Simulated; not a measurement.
# honeycomb BP monolayer: electron bands

Honeycomb BP monolayer, with a = 3.206 Å in the plane. These bands were taken from a PBE calculation by the program (a plane-wave cutoff of 420 eV and 18 × 18 × 1 k-points). Zero is the top of the valence band.

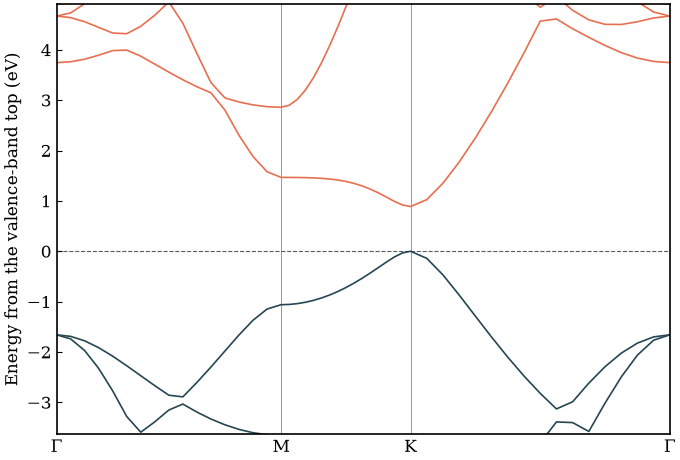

Both band edges lie at K on this path. The smallest gap on the path, 0.89 eV, is a vertical one to within 0.01 eV. PBE as a rule gives too small a gap, so the measured one is probably larger.

```
point  highest filled (eV)  lowest empty (eV)  difference (eV)
    Γ                −1.66               3.74             5.40
    M                −1.06               1.47             2.53
    K                 0.00               0.89             0.89
```

The run (SCF, bands and DOS, PBE-D3(BJ), BP, 2 atoms, k-mesh 18×18×1, cutoff 420 eV) took 3.2 s on 2 threads of Intel Xeon 6975P-C (Granite Rapids), shared host.
